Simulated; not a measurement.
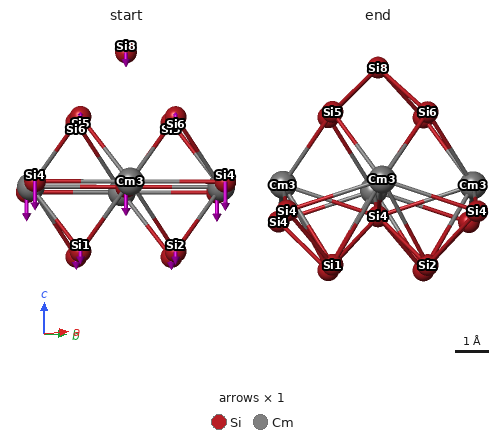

The structure of a slab of composition CmSi₃ (cut from the Pm-3m phase) before (left) and after (right) a relaxation, at one scale. The purple arrows give the displacements, at their true length.

Style: ball-and-stick. Shown: the atoms within 5.0 Å of the atom that moves most (axes of the 1 × 2 repeat of the cell, outlined in the plane, without the vacuum), from a free direction.

The slab is the (1 0 0) face of CmSi3.

Level of theory: DFT PBE+U, scalar-relativistic, plane waves, PAW. Settings: plane-wave cutoff 420 eV; k-point mesh 7 × 7 × 1; occupations gaussian; smearing width 0.1 eV; U Cm 4.0 eV; collinear spin; dipole correction; atoms relaxed in a fixed cell; force threshold 0.02 eV/Å; at most 60 steps.

Q: Summarise the run.

A: After 9 geometry steps the energy has fallen by 0.906 eV per cell of the calculation. Largest force component: 1 eV/Å at the start, 0.0058 eV/Å at the end. The largest move relative to the structure's centre is that of Si4, 0.92 Å along the normal (−c). Largest moves by element: Si 0.92 Å, Cm 0.49 Å. The lattice vectors keep their values. Among the contacts that change: Si4–Si5 2.954 → 3.787 Å, Si5–Si8 2.954 → 2.552 Å, Si1–Cm3 2.954 → 3.310 Å, Si1–Si4 2.954 → 2.625 Å. Bond angles that change, for instance: Cm3–Si4–Cm3 180.0° → 143.4°, Cm3–Si1–Cm3 90.0° → 78.3°, Cm3–Si4–Cm3 90.0° → 84.3°. The run may lie on a higher electronic state than the lowest, so the end point isn't shown to be the ground-state structure.

The PBE+U relaxation behind this (12 atoms in its input) took 2.1 min (wall time) on 4 threads of Intel Xeon 6975P-C (Granite Rapids), with a peak memory of 1.4 GiB. Command: `dft run input.yaml --threads 4 --pin off --max-ram 10240MiB --backend cpu --events-out ev --progress --plain --runs-dir out`. The host was shared, and the program was a development build.
